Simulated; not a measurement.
**Geometry relaxation, with input and output: ZrH2BrClOF2**

System: ZrH2BrClOF2.
Method: RKS B3LYP-D4/def2-SVP.

The input holds or restrains some coordinates. It belongs to a series of runs on one base structure; here: pulled along the bonds that form and break, towards end A. Figures and captions count atoms from 1; the log counts them from 0 in places.

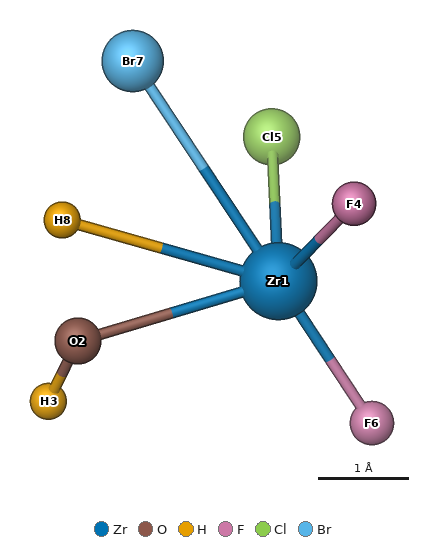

**Figure 1.** The structure as given in the input (ball-and-stick view, seen at a tilt; atoms are numbered from 1 in the order of the input). Sticks mark near contacts. Bond lengths as drawn: Br–Zr 3.00 Å, Cl–Zr 2.52 Å, F–Zr 1.98 Å, H–O 1.01 Å, H–Zr 2.60 Å and O–Zr 2.42 Å.

## The input
```yaml
crystal:
  periodic: [false, false, false]
  atoms:
    - { symbol: Zr, position_ang: [0.0, 0.0, 0.0] }
    - { symbol: O, position_ang: [0.0, 0.0, 2.42] }
    - { symbol: H, position_ang: [-0.9095, -0.2814, 2.7571] }
    - { symbol: F, position_ang: [1.8671, 0.0, -0.6593] }
    - { symbol: Cl, position_ang: [-1.1869, 2.0563, -0.8392] }
    - { symbol: F, position_ang: [-0.9326, -1.6157, -0.6593] }
    - { symbol: Br, position_ang: [1.1246, 2.6154, 0.946] }
    - { symbol: H, position_ang: [0.5364, 1.2474, 2.2225] }
basis:
  gaussian: { orbitals: def2-SVP }
hamiltonian:
  xc: b3lyp
  dispersion: d4
relax:
  f_tol: 0.15
  max_steps: 25
  restrain:
    - { distance: [0, 6], at: 3.9, k: 30.0 }
    - { distance: [7, 1], at: 2.21, k: 30.0 }
    - { distance: [0, 1], at: 2.07, k: 30.0 }
    - { distance: [7, 6], at: 1.55, k: 30.0 }
```

Run as:
```bash
dft run input.yaml --threads 4 --pin off --max-ram 5120MiB --backend cpu --events-out ev --progress --plain --runs-dir out
```

## Output
```
The last accepted step is kept in [file] (removed where the run ends without a failure and the disk answers)
Engine: dft, aarch64-unknown-linux-gnu
Functional definition: B3LYP
  parameter a0 = 0.2
  parameter ax = 0.72
  parameter ac = 0.81
  exchange = (1 - a0 - ax)*slater_x + ax*b88_x + a0*exact_x
  correlation = (1 - ac)*vwn_rpa_c + ac*lyp_c
1377 factors; integrals over basis functions are off by at most 3.0e-4 eV
mean field evaluation 1: about -91342.1492 eV, gradient 7.3e1 eV
mean field evaluation 2: about -91174.5753 eV, gradient 3.0e2 eV
mean field evaluation 4: about -91351.8707 eV, gradient 1.6e1 eV
mean field evaluation 8: about -91352.4396 eV, gradient 1.9e-1 eV
mean field evaluation 16: about -91352.4753 eV, gradient 1.5e-4 eV
mean field -91352.47530276 eV, -3357.1415464446 hartree, gradient 2.0e-5 eV, S^2 0.000000; 0 other end points of the search recorded, 0 dependent functions left out
the calculation of the forces begins
reference -91352.47563939 eV, -3357.1415588157 hartree; 46, 46 occupied and 87, 87 virtual orbitals, 1377 factors
relax step   1: F+E_penalty+E_count = -91352.85673981 eV  Δ(F+E_penalty+E_count) = +0.000e0 eV  max|allowed force component| = 2.763e0 eV/Å  E_restraint = 27.05611671 eV  max|allowed force component, restraints' pulls added| = 3.092e1 eV/Å  Δτ_max = 0.0000 Å  (33 SCF iters, accepted)
  distance Zr 0 - Br 6 = 3.0000 Å
  distance H 7 - O 1 = 1.3721 Å
  distance Zr 0 - O 1 = 2.4200 Å
  distance H 7 - Br 6 = 1.9613 Å
these checks for a lower state are left out or cut short: starts, cluster_reference, orbital_swaps, neighbouring_geometries, increment
1377 factors; integrals over basis functions are off by at most 3.8e-4 eV
mean field -91352.67932991 eV, -3357.1490443042 hartree, gradient 1.9e-5 eV, S^2 0.000000; 0 other end points of the search recorded, 0 dependent functions left out
the calculation of the forces begins
reference -91352.67966768 eV, -3357.1490567171 hartree; 46, 46 occupied and 87, 87 virtual orbitals, 1377 factors
relax step   2: F+E_penalty+E_count = -91353.05525507 eV  Δ(F+E_penalty+E_count) = -1.985e-1 eV  max|allowed force component| = 3.990e0 eV/Å  E_restraint = 11.81467245 eV  max|allowed force component, restraints' pulls added| = 2.163e1 eV/Å  Δτ_max = 0.1943 Å  (39 SCF iters, accepted)
  distance Zr 0 - Br 6 = 3.2900 Å
  distance H 7 - O 1 = 1.6594 Å
  distance Zr 0 - O 1 = 2.3062 Å
  distance H 7 - Br 6 = 1.7879 Å
these checks for a lower state are left out or cut short: starts, cluster_reference, orbital_swaps, neighbouring_geometries, increment
1377 factors; integrals over basis functions are off by at most 5.1e-4 eV
mean field evaluation 32: about -91353.2001 eV, gradient 6.5e-5 eV
mean field -91353.20010623 eV, -3357.1681824808 hartree, gradient 1.6e-5 eV, S^2 0.000000; 0 other end points of the search recorded, 0 dependent functions left out
the calculation of the forces begins
reference -91353.20044515 eV, -3357.1681949362 hartree; 46, 46 occupied and 87, 87 virtual orbitals, 1377 factors
relax step   3: F+E_penalty+E_count = -91353.57027010 eV  Δ(F+E_penalty+E_count) = -5.150e-1 eV  max|allowed force component| = 5.108e0 eV/Å  E_restraint = 3.73962924 eV  max|allowed force component, restraints' pulls added| = 1.043e1 eV/Å  Δτ_max = 0.1931 Å  (39 SCF iters, accepted)
  distance Zr 0 - Br 6 = 3.4913 Å
  distance H 7 - O 1 = 1.9631 Å
  distance Zr 0 - O 1 = 2.1910 Å
  distance H 7 - Br 6 = 1.6318 Å
these checks for a lower state are left out or cut short: starts, cluster_reference, orbital_swaps, neighbouring_geometries, increment
1377 factors; integrals over basis functions are off by at most 6.6e-4 eV
mean field -91354.08818421 eV, -3357.2008187449 hartree, gradient 1.6e-5 eV, S^2 0.000000; 0 other end points of the search recorded, 0 dependent functions left out
the calculation of the forces begins
reference -91354.08852473 eV, -3357.2008312586 hartree; 46, 46 occupied and 87, 87 virtual orbitals, 1377 factors
relax step   4: F+E_penalty+E_count = -91354.45204314 eV  Δ(F+E_penalty+E_count) = -8.818e-1 eV  max|allowed force component| = 4.007e0 eV/Å  E_restraint = 0.50168079 eV  max|allowed force component, restraints' pulls added| = 3.455e0 eV/Å  Δτ_max = 0.1948 Å  (32 SCF iters, accepted)
  distance Zr 0 - Br 6 = 3.7186 Å
  distance H 7 - O 1 = 2.1890 Å
  distance Zr 0 - O 1 = 2.0658 Å
  distance H 7 - Br 6 = 1.5404 Å
these checks for a lower state are left out or cut short: starts, cluster_reference, orbital_swaps, neighbouring_geometries, increment
1377 factors; integrals over basis functions are off by at most 7.0e-4 eV
mean field -91354.71357340 eV, -3357.2238013737 hartree, gradient 2.4e-5 eV, S^2 0.000000; 0 other end points of the search recorded, 0 dependent functions left out
the calculation of the forces begins
reference -91354.71391577 eV, -3357.2238139555 hartree; 46, 46 occupied and 87, 87 virtual orbitals, 1377 factors
relax step   5: F+E_penalty+E_count = -91355.07380210 eV  Δ(F+E_penalty+E_count) = -6.218e-1 eV  max|allowed force component| = 1.732e0 eV/Å  E_restraint = 0.06483714 eV  max|allowed force component, restraints' pulls added| = 7.650e-1 eV/Å  Δτ_max = 0.1946 Å  (31 SCF iters, accepted)
  distance Zr 0 - Br 6 = 3.8716 Å
  distance H 7 - O 1 = 2.2249 Å
  distance Zr 0 - O 1 = 2.0225 Å
  distance H 7 - Br 6 = 1.5177 Å
these checks for a lower state are left out or cut short: starts, cluster_reference, orbital_swaps, neighbouring_geometries, increment
1377 factors; integrals over basis functions are off by at most 7.0e-4 eV
mean field -91354.81443984 eV, -3357.2275081467 hartree, gradient 1.8e-5 eV, S^2 0.000000; 0 other end points of the search recorded, 0 dependent functions left out
the calculation of the forces begins
reference -91354.81478391 eV, -3357.2275207911 hartree; 46, 46 occupied and 87, 87 virtual orbitals, 1377 factors
relax step   6: F+E_penalty+E_count = -91355.16481556 eV  Δ(F+E_penalty+E_count) = -9.101e-2 eV  max|allowed force component| = 1.688e0 eV/Å  E_restraint = 0.06633830 eV  max|allowed force component, restraints' pulls added| = 3.190e-1 eV/Å  Δτ_max = 0.1994 Å  (32 SCF iters, accepted)
  distance Zr 0 - Br 6 = 3.8872 Å
  distance H 7 - O 1 = 2.2127 Å
  distance Zr 0 - O 1 = 2.0184 Å
  distance H 7 - Br 6 = 1.5101 Å
these checks for a lower state are left out or cut short: starts, cluster_reference, orbital_swaps, neighbouring_geometries, increment
1377 factors; integrals over basis functions are off by at most 7.0e-4 eV
mean field -91354.85955645 eV, -3357.2291661516 hartree, gradient 1.8e-5 eV, S^2 0.000000; 0 other end points of the search recorded, 0 dependent functions left out
the calculation of the forces begins
reference -91354.85990163 eV, -3357.2291788367 hartree; 46, 46 occupied and 87, 87 virtual orbitals, 1377 factors
relax step   7: F+E_penalty+E_count = -91355.20301112 eV  Δ(F+E_penalty+E_count) = -3.820e-2 eV  max|allowed force component| = 1.623e0 eV/Å  E_restraint = 0.07443207 eV  max|allowed force component, restraints' pulls added| = 1.003e-1 eV/Å  Δτ_max = 0.1551 Å  (31 SCF iters, accepted)
  distance Zr 0 - Br 6 = 3.8985 Å
  distance H 7 - O 1 = 2.2041 Å
  distance Zr 0 - O 1 = 2.0177 Å
  distance H 7 - Br 6 = 1.5032 Å
1377 factors; integrals over basis functions are off by at most 7.0e-4 eV
mean field evaluation 64: about -91354.8253 eV, gradient 1.9e-1 eV
```

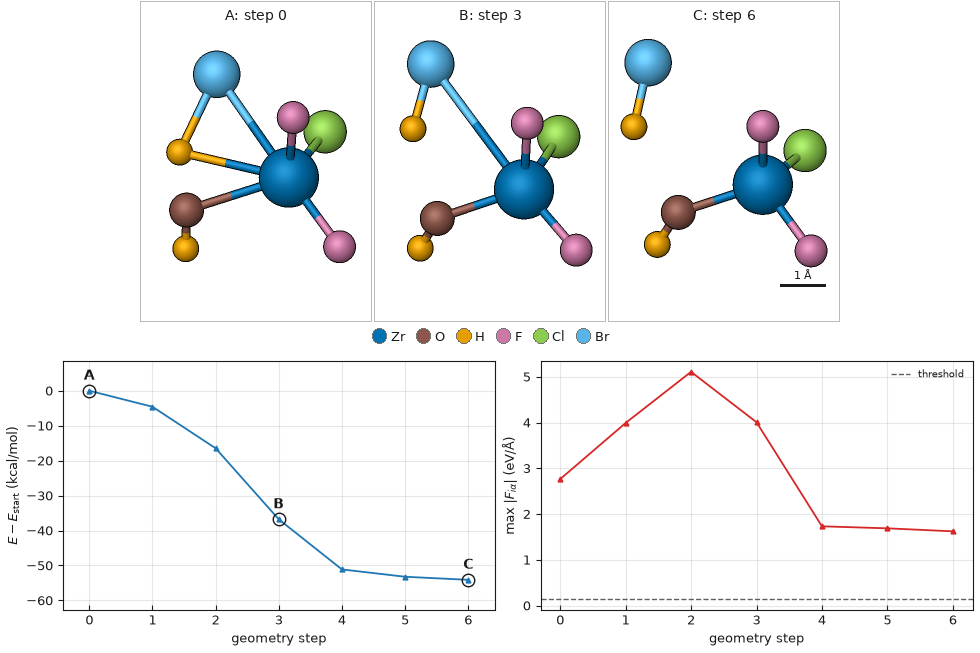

**Figure 2.** Frames of the restrained relaxation (ball-and-stick view, seen at a tilt) above the curves, on which the letters mark them (the first geometry is step 0 here and step 1 in the log).

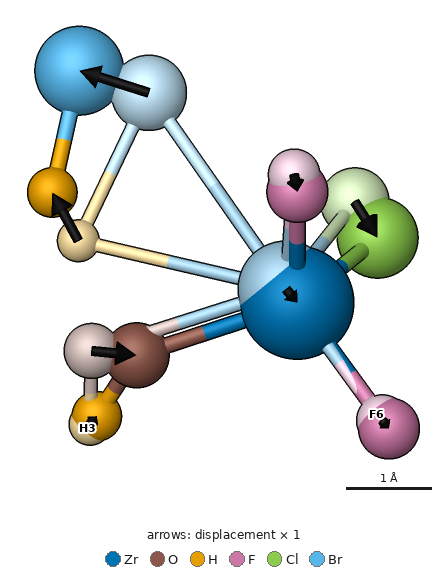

**Figure 3.** Start (faint) and end (solid) with the displacements as black arrows, at true length (ball-and-stick view, seen at a tilt). The two geometries are laid on each other by the best rigid fit. The energy falls by 54.1 kcal/mol in 6 geometry steps. The largest force component goes from 2.8 to 1.6 eV/Å. The largest move after the best rigid fit is that of Br7, 0.86 Å. Largest moves by element: Br 0.86 Å, H 0.65 Å, O 0.54 Å, Cl 0.52 Å, F 0.21 Å, Zr 0.21 Å. Distances before and after: Zr1–Br7 3.000 → 3.898 Å, Zr1–H8 2.604 → 3.253 Å, Br7–H8 1.961 → 1.503 Å, Zr1–O2 2.420 → 2.018 Å. New bonds form: Br7–H8 (1.96 → 1.50 Å). Bonds break: Zr1–Br7 (3.00 → 3.90 Å). Among the angles that change: Zr1–O2–H3 109.5° → 139.2°, Cl5–Zr1–F6 109.5° → 104.5°, F4–Zr1–Cl5 109.5° → 113.4°. (Atoms are counted from 1 in the order of the input.)

```
mean field -91354.85955645 eV, -3357.2291661516 hartree, gradient 1.8e-5 eV, S^2 0.000000; 1 other end points of the search recorded, 0 dependent functions left out
the calculation of the forces begins
reference -91354.85990163 eV, -3357.2291788367 hartree; 46, 46 occupied and 87, 87 virtual orbitals, 1377 factors
Total energy: -91355.20335630 eV, -3357.2418005632 hartree
Atom 0 at    -0.132703    -0.152361    -0.067450 Å, force    -0.001404     0.155765     1.599017 eV/Å
Atom 1 at    -0.205451    -0.075223     1.947438 Å, force     0.124506     0.040034    -1.622823 eV/Å
Atom 2 at    -0.832350    -0.232653     2.661221 Å, force    -0.032461    -0.041442     0.063632 eV/Å
Atom 3 at     1.687936    -0.106979    -0.620879 Å, force    -0.100284    -0.052939    -0.028103 eV/Å
Atom 4 at    -1.436575     1.573299    -0.994686 Å, force    -0.004329     0.038654    -0.038767 eV/Å
Atom 5 at    -0.961736    -1.752584    -0.673189 Å, force     0.090861     0.005937     0.058563 eV/Å
Atom 6 at     1.463185     2.985097     1.608128 Å, force    -0.512034    -1.153927     0.658046 eV/Å
Atom 7 at     0.916793     1.783404     2.327218 Å, force     0.435145     1.007916    -0.689565 eV/Å
Dipole moment:    -0.242452    -0.240783     0.467740 e Å
```

## Trajectory as extended XYZ (Å, eV, eV/Å), 7 frames, from step=1 to step=7
```
8
Properties=species:S:1:pos:R:3:forces:R:3 step=1 energy=-91352.85674
Zr    0.0000    0.0000    0.0000    1.3353   1.8708   0.1024
O     0.0000    0.0000    2.4200   -0.3838   0.5308  -2.7633
H    -0.9095   -0.2814    2.7571    1.4517   1.0848  -0.1627
F     1.8671    0.0000   -0.6593   -2.4520  -0.6416   0.5434
Cl   -1.1869    2.0563   -0.8392   -0.3891  -2.4360  -0.3257
F    -0.9326   -1.6157   -0.6593    0.8835   1.5797   0.8068
Br    1.1246    2.6154    0.9460    0.3677  -1.4544   2.0625
H     0.5364    1.2474    2.2225   -0.8132  -0.5341  -0.2634
8
Properties=species:S:1:pos:R:3:forces:R:3 step=2 energy=-91353.05525
Zr   -0.0472   -0.1307    0.0188    2.3497   3.9902   1.4454
O    -0.0399   -0.1050    2.3248   -0.5299   0.2651  -2.9994
H    -0.9113   -0.2780    2.7615    0.8193   0.3317  -0.2284
F     1.8346   -0.0091   -0.6515   -2.6173  -0.7230   0.7545
Cl   -1.1887    2.0245   -0.8404    0.1465  -2.5856   0.2016
F    -0.9360   -1.6221   -0.6594   -0.2970  -0.5360  -0.1547
Br    1.1836    2.7282    1.0844   -0.2796  -2.0043   2.2185
H     0.6040    1.4143    2.1496    0.4084   1.2620  -1.2375
8
Properties=species:S:1:pos:R:3:forces:R:3 step=3 energy=-91353.57027
Zr   -0.0768   -0.2140    0.0413    2.8655   5.1076   2.1688
O    -0.0889   -0.2149    2.2323   -0.3977   0.1723  -3.0164
H    -0.9107   -0.2809    2.7596    0.4364   0.0030  -0.2044
F     1.8002   -0.0196   -0.6399   -2.4627  -0.7460   0.8372
Cl   -1.1818    1.9891   -0.8327    0.3475  -2.5127   0.4507
F    -0.9473   -1.6421   -0.6676   -1.1210  -1.9081  -0.8707
Br    1.2245    2.8170    1.1854   -0.4441  -1.8979   1.9498
H     0.6799    1.5873    2.1094    0.7761   1.7818  -1.3150
8
Properties=species:S:1:pos:R:3:forces:R:3 step=4 energy=-91354.45204
Zr   -0.1000   -0.2597    0.0448    1.7137   4.0066   1.4470
O    -0.1366   -0.2690    2.1103   -0.6752   0.1236  -1.8258
H    -0.8908   -0.2867    2.7418    0.6923  -0.0519  -0.4792
F     1.7361   -0.0474   -0.6146   -1.5441  -0.5934   0.5995
Cl   -1.1667    1.9005   -0.8104    0.4050  -2.0643   0.5261
F    -0.9788   -1.6966   -0.6934   -0.8123  -1.4233  -0.6407
Br    1.2871    2.9481    1.3153   -0.4349  -1.4662   1.2447
H     0.7489    1.7329    2.0939    0.6556   1.4688  -0.8716
8
Properties=species:S:1:pos:R:3:forces:R:3 step=5 energy=-91355.07380
Zr   -0.1325   -0.2042   -0.0163    0.6719   0.3247   1.7325
O    -0.1628   -0.2031    2.0060   -0.7380   0.0603  -0.9023
H    -0.8548   -0.2960    2.7022    0.7650   0.0656  -0.6744
F     1.6794   -0.1084   -0.5951   -0.1453  -0.1926   0.0367
Cl   -1.1864    1.7215   -0.7955   -0.3951   0.1567  -0.2240
F    -1.0007   -1.7344   -0.7056   -0.1934  -0.3117  -0.1340
Br    1.3628    3.0448    1.4662   -0.5381  -1.3376   0.8013
H     0.7941    1.8019    2.1259    0.5730   1.2348  -0.6358
8
Properties=species:S:1:pos:R:3:forces:R:3 step=6 energy=-91355.16482
Zr   -0.1104   -0.1841   -0.0529    0.1664   0.2180   1.6883
O    -0.1482   -0.1661    1.9651   -0.2518   0.1386  -1.2779
H    -0.8108   -0.2043    2.6750    0.2694  -0.0490  -0.2554
F     1.7094   -0.1623   -0.6057   -0.0563  -0.0800  -0.0594
Cl   -1.3345    1.6295   -0.8923   -0.1072   0.1165  -0.0983
F    -1.0185   -1.7112   -0.7119    0.0040  -0.1905  -0.0163
Br    1.3839    3.0216    1.5600   -0.5444  -1.2526   0.7069
H     0.8283    1.7989    2.2505    0.5198   1.0991  -0.6879
8
Properties=species:S:1:pos:R:3:forces:R:3 step=7 energy=-91355.20301
Zr   -0.1327   -0.1524   -0.0674   -0.0014   0.1558   1.5990
O    -0.2055   -0.0752    1.9474    0.1245   0.0400  -1.6228
H    -0.8324   -0.2327    2.6612   -0.0325  -0.0414   0.0636
F     1.6879   -0.1070   -0.6209   -0.1003  -0.0529  -0.0281
Cl   -1.4366    1.5733   -0.9947   -0.0043   0.0387  -0.0388
F    -0.9617   -1.7526   -0.6732    0.0909   0.0059   0.0586
Br    1.4632    2.9851    1.6081   -0.5120  -1.1539   0.6580
H     0.9168    1.7834    2.3272    0.4351   1.0079  -0.6896
```

## Results in brief

- outcome: converged under the restraints of the input
- total energy: −91355.2034 eV
- mean-field energy: −91354.8599 eV
- largest force (length of the vector) at the end, held atoms and coordinates included: 1.628 eV/Å
- hardware: 4 threads of Arm Neoverse V1, 24 GiB of memory available, shared host
- wall time: 28 s (CPU time 1.8 min)
- peak memory: 0.4 GiB
